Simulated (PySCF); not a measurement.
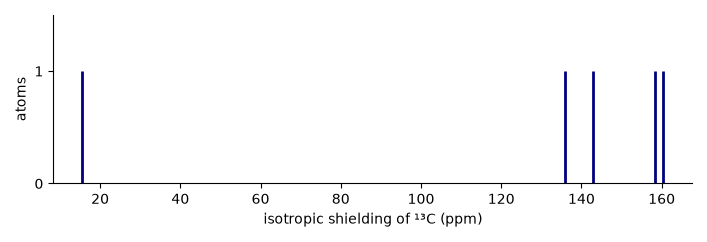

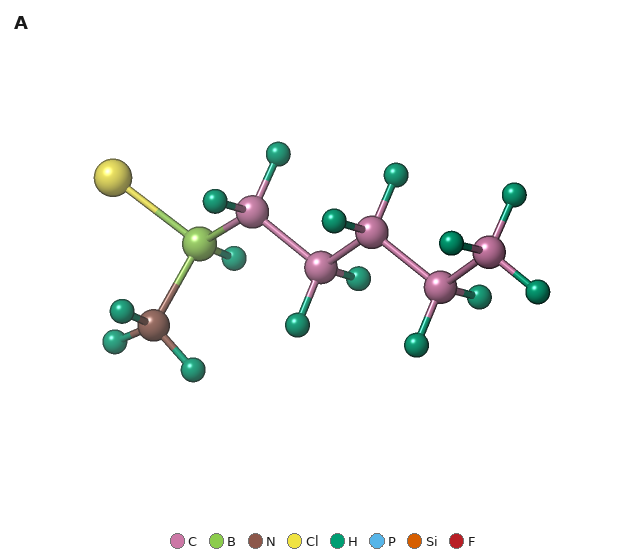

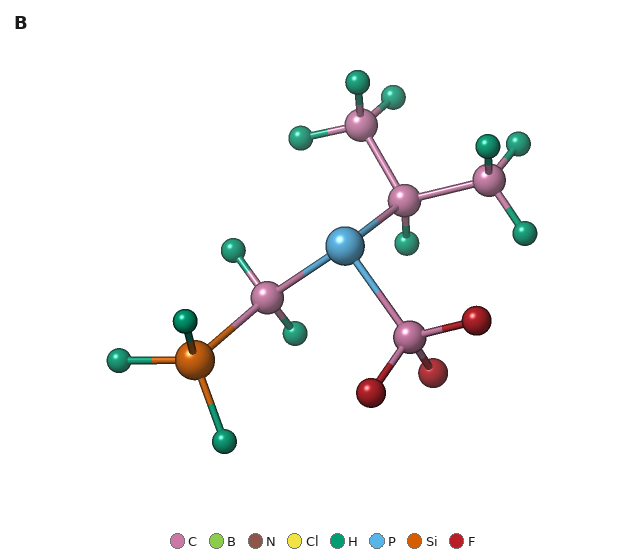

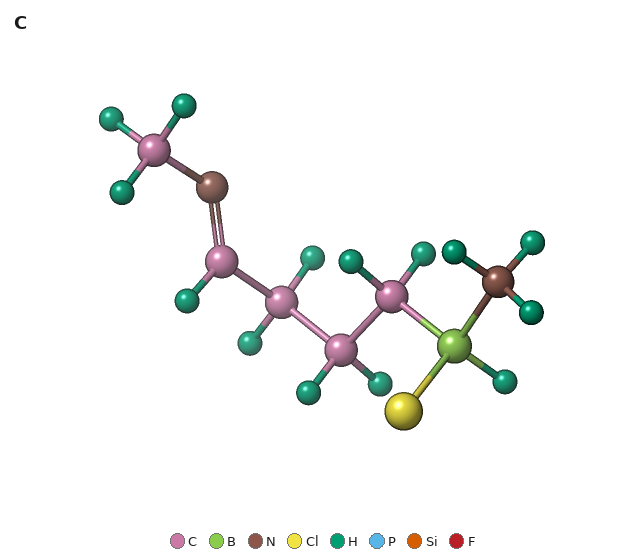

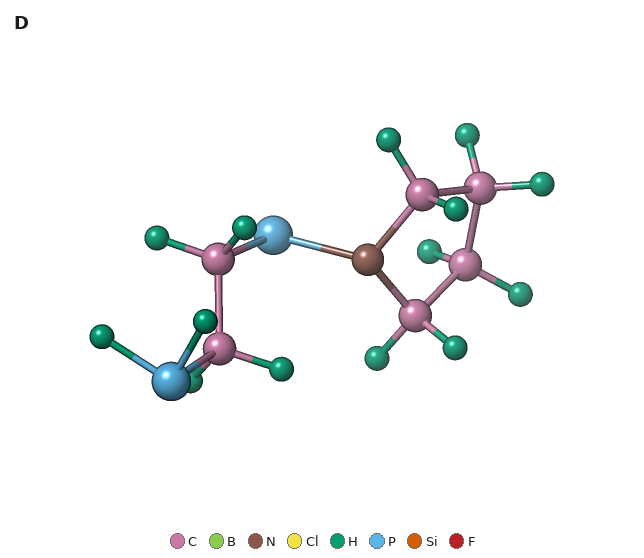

The sticks are computed shieldings of one of the molecules, for one fixed geometry (GFN2-xTB) with near-equal lines merged to their mean. Low shielding means a high chemical shift. Method: GIAO PBE0/pcSseg-1 NMR shielding, non-relativistic, gas phase (PySCF 2.14.0).

> Match the spectrum to a structure.

C, `C/N=C/CCC[B@@H-]([NH3+])Cl`. Its 5 C atoms give lines at 15.5, 135.9, 142.8, 158.4, 160.4 ppm.

The geometry is semi-empirical. Around B, P, Si such bond lengths and angles can be off by a tenth of an ångström or more and by several degrees, and values that hang on the shape move with them.

Run times: 4 timed runs behind this (PBE0/pcSseg-1 NMR shielding; inputs of 22 to 23 atoms) took 40 s to 2.4 min of wall time each, on one thread of Arm Neoverse N1 or Intel Xeon 6975P-C. The hosts were shared with other jobs.
